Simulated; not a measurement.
Run report: Sr$_{3}$TiO, single-point calculation

Sr$_{3}$TiO (Pm-3m, 5 atoms in the cell), computed with DFT PBE, scalar-relativistic, plane waves, PAW, no spin polarisation.

Figures and captions count atoms from 1; the log counts them from 0 in places.

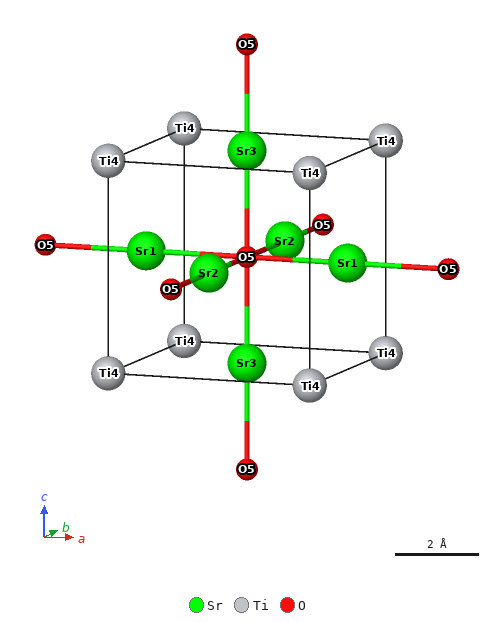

Fig. 1: The input geometry (ball-and-stick view of the cell of the calculation, seen slightly off an axis; bonded neighbours outside the cell are drawn too; atoms are numbered from 1 in the order of the input).

## Input file
```yaml
crystal:
  lattice:
    - [5.2288810127, 0.0, 0.0]
    - [0.0, 5.2288810127, 0.0]
    - [0.0, 0.0, 5.2288810127]
  atoms:
    - { symbol: Sr, position: [0.0, 0.5, 0.5] }
    - { symbol: Sr, position: [0.5, 0.0, 0.5] }
    - { symbol: Sr, position: [0.5, 0.5, 0.0] }
    - { symbol: Ti, position: [0.0, 0.0, 0.0] }
    - { symbol: O, position: [0.5, 0.5, 0.5] }
basis:
  ecutwfc: 420
kpoints:
  mp_grid: { grid: [4, 4, 4] }
hamiltonian:
  xc: pbe
scf:
  occupations: { method: gaussian, width: 0.1 }
output:
  forces: true
  stress: true
  eigenvalues: true
```

Run as:
```bash
dft run input.yaml --threads 2 --pin off --max-ram 7168MiB --backend cpu --events-out ev --progress --plain --runs-dir out
```

## What the program printed
```
Engine: dft, aarch64-unknown-linux-gnu
Pseudopotentials: kind: paw
Pseudopotential: Sr, paw, valence charge 10, recommended cutoff 420 eV (normal), Sr.paw
Pseudopotential: Ti, paw, valence charge 12, recommended cutoff 420 eV (normal), Ti.paw
Pseudopotential: O, paw, valence charge 6, recommended cutoff 420 eV (normal), O.paw
Functional definition: PBE
  parameter kappa = 0.804
  parameter beta = 0.06672455060314922
  exchange = pbe_x(kappa = kappa, mu = beta*pi^2/3)
  correlation = pbe_c(beta = beta)
Crystal: 5 atoms, lattice volume = 142.964 Å³
Basis set: ecut = 420 eV, 2801 PW (Γ), exchange–correlation on 72×72×72 points (8 copies of the dense FFT grid, shifted against one another)
Bands: 29, of which v1, the nominal top of the filled ones, is band 24 counted from 1 (23 counted from 0)
Symmetry: 48 space group operations
Space group: Pm-3m (ITA 221), of the structure as read, at distance tolerance 5.2e-5 Å
k-points: 10 of 64
Non-local potential: Sr, projectors of the file, l = 0: 3, l = 1: 2, l = 2: 2
Non-local potential: Ti, projectors of the file, l = 0: 3, l = 1: 2, l = 2: 3, l = 3: 1
Non-local potential: O, projectors of the file, l = 0: 2, l = 1: 2, l = 2: 1
PAW form: soft (Blöchl's): semilocal exchange-correlation on the pseudo side does not see the compensation charge
PAW one-centre angular grid: Sr, 110 points (default); XC on 64 Gauss nodes
PAW one-centre angular grid: Ti, 590 points (default); XC on 64 Gauss nodes
PAW one-centre angular grid: O, 110 points (default); XC on 64 Gauss nodes
Initial density: superposition of atomic densities (neutral atoms: chi_scale 0, normalization atom), corrected by the library's trained network
Initial wavefunctions: pseudopotential atomic-orbital guess
Functional: x = pbe(κ = 0.804, μ = 0.2195149727645171), c = pbe(β = 0.06672455060314922)
SCF iter   1: F=—  HF=-13699.922516 eV  |F-HF|=—  |Δ(HF+E_count)|=         —  Δρ=5.62e-3  dr2=3.47e-2  ethr=1.77e-3  ⟨swp⟩=7.1  Hψ=1489  notcnv=0
preconditioner: auto → Kerker (q_TF=auto, 2.275 Å⁻¹)  [metal: Δε(μ)=0.023 eV  Ē_g=2.501 eV  σ=0.100 eV  W_gap=0.13  n_scr=26 (ndim 8)  ℏωp=11.6 eV  f_vac=0.000  D(μ)=14.40/eV (n_scr^D=178)]
SCF iter   2: F=—  HF=-13699.923329 eV  |F-HF|=—  |Δ(HF+E_count)|=   8.14e-4  Δρ=3.54e-3  dr2=1.68e-2  ethr=7.22e-5  ⟨swp⟩=1.9  Hψ=410  notcnv=0
SCF iter   3: F=—  HF=-13699.924059 eV  |F-HF|=—  |Δ(HF+E_count)|=   7.29e-4  Δρ=1.90e-3  dr2=6.25e-3  ethr=3.51e-5  ⟨swp⟩=2.0  Hψ=358  notcnv=0
SCF iter   4: F=—  HF=-13699.923098 eV  |F-HF|=—  |Δ(HF+E_count)|=   9.61e-4  Δρ=5.90e-4  dr2=1.05e-3  ethr=1.30e-5  ⟨swp⟩=2.0  Hψ=372  notcnv=0
SCF iter   5: F=—  HF=-13699.923033 eV  |F-HF|=—  |Δ(HF+E_count)|=   6.43e-5  Δρ=3.06e-4  dr2=2.87e-4  ethr=2.19e-6  ⟨swp⟩=2.0  Hψ=310  notcnv=0
SCF iter   6: F=—  HF=-13699.922973 eV  |F-HF|=—  |Δ(HF+E_count)|=   6.04e-5  Δρ=9.31e-5  dr2=1.52e-5  ethr=5.98e-7  ⟨swp⟩=2.0  Hψ=355  notcnv=0
SCF iter   7: F=—  HF=-13699.922575 eV  |F-HF|=—  |Δ(HF+E_count)|=   3.98e-4  Δρ=3.02e-5  dr2=1.75e-6  ethr=3.17e-8  ⟨swp⟩=2.0  Hψ=465  notcnv=0
SCF iter   8: F=—  HF=-13699.922575 eV  |F-HF|=—  |Δ(HF+E_count)|=   1.40e-7  Δρ=7.94e-6  dr2=1.17e-7  ethr=3.65e-9  ⟨swp⟩=2.0  Hψ=376  notcnv=0
SCF iter   9: F=-13699.922575 eV  HF=-13699.922575 eV  |F-HF|=4.35e-10  |Δ(HF+E_count)|=   1.42e-8  Δρ=1.72e-6  dr2=2.82e-9  ethr=2.08e-10  ⟨swp⟩=6.2  Hψ=1196  notcnv=0
SCF 1 converged in 9 iterations: F = -13699.922575 eV  dr2 = 2.82e-9
  greatest PAW one-centre occupation: 0.999 electrons in one spin orbital (limit 2), on the Ti atom at site 3 (counted from 0), in its partial waves of l = 0
SCF converged after 9 iterations
Free energy (F): -13699.922575 eV
Harris-Foulkes:  -13699.922575 eV  (|F-HF|=4.35e-10)
Internal energy: -13699.850864 eV  (E = F + TS)
E sigma→0 (E₀):  -13699.886720 eV
Entropy (-TS):   -0.071711 eV (-14.342 meV/atom)
Fermi energy:    8.019479 eV
--- Per-component energies (eV) ---
  E_band       = -519.300752
  E_kinetic    = 1178.315045
  E_local      = -3514.426913  (includes V_loc(G=0)·N_el)
  E_nonlocal   = 666.200503
  E_hartree    = 1088.876441
  E_xc         = -688.329403
  E_vxc        = -698.364296  (∫ρ·V_xc dr)
  E_paw        = -9289.915725  (= ΣΔE_a)
  E_vpaw       = -328.779443  (= ΣTr[D̂ρ^β])
  E_aug_tail   = 0.002502  (compensation charges beyond the density's cutoff)
  E_ewald      = -3140.573314
  E_smearing   = -0.071711  (= −TS)
  E_closure    = -0.000000  (closes the sum)
  Σ components = -13699.922575   (vs F -13699.922575, Δ=0.00e0)
--- Forces (eV/Å), atoms counted from 1 ---
  atom   1  Sr    -0.00000000     0.00000000     0.00000000
  atom   2  Sr    -0.00000000     0.00000000    -0.00000000
  atom   3  Sr     0.00000000    -0.00000000     0.00000000
  atom   4  Ti    -0.00000000     0.00000000     0.00000000
  atom   5  O      0.00000000    -0.00000000    -0.00000000
  max |Σ_I F_I| component: 2.61e-29 eV/Å
--- Stress (GPa, compression-positive) ---
        0.183666      -0.000000       0.000000
        0.000000       0.183666       0.000000
        0.000000       0.000000       0.183666
  P = ⅓ Tr σ = 0.1837 GPa (1.837 kbar)
--- Band table (eV; the first three rows and the last of 10) ---
  k-point 0: bands = ["-49.3857", "-27.3486", "-27.2501", "-27.2501", "-25.6455", "-25.6455", "-25.6455", "-9.6634", "-9.6634", "-9.6634", "-9.5099", "-9.3323", "-9.3323", "-9.3323", "-9.1123", "-9.1123", "-9.1123", "4.2604", "5.2418", "5.2418", "5.2418", "7.0561", "7.0561", "7.7851", "7.7851", "7.7851", "10.0582", "10.0582", "10.0582"]
  k-point 1: bands = ["-49.3857", "-27.3361", "-27.2624", "-27.2500", "-25.6455", "-25.6455", "-25.6453", "-10.1022", "-9.6200", "-9.6200", "-9.4527", "-9.3500", "-9.3500", "-9.3397", "-9.1420", "-9.1420", "-8.6466", "4.4486", "4.9976", "5.1765", "5.1765", "7.0277", "7.3398", "7.9172", "7.9920", "7.9920", "9.0334", "9.4869", "9.4869"]
  k-point 2: bands = ["-49.3857", "-27.3163", "-27.2821", "-27.2498", "-25.6454", "-25.6454", "-25.6451", "-10.3254", "-9.5598", "-9.5598", "-9.4585", "-9.3853", "-9.3853", "-9.3472", "-9.1710", "-9.1710", "-8.3296", "4.1788", "5.1167", "5.1167", "5.6900", "6.3628", "7.6682", "8.0809", "8.3414", "8.3414", "8.5547", "8.9246", "8.9246"]
  k-point 9: bands = ["-49.3856", "-27.2814", "-27.2814", "-27.2814", "-25.6457", "-25.6457", "-25.6457", "-11.0990", "-9.6257", "-9.6257", "-9.6257", "-9.1580", "-9.1580", "-9.1580", "-9.0636", "-9.0636", "-7.7125", "3.9525", "3.9525", "3.9525", "6.0845", "7.6339", "7.6339", "7.6339", "8.5433", "8.5433", "8.7054", "8.7054", "8.7054"]
```

## Results in brief

```tsv
quantity	value
outcome	converged
space group (tolerance 0.01 Å)	Pm-3m (221)
electrons treated	48
free energy	−13699.9226 eV
Fermi energy	8.019 eV
gap on the k-point mesh	none (metallic)
pressure	0.18 GPa
largest force (length of the vector)	under 0.001 eV/Å
hardware	2 threads of Arm Neoverse V2, 24 GiB of memory available, shared host
wall time	1.3 s (CPU time 2.4 s)
peak memory	0.38 GiB
```
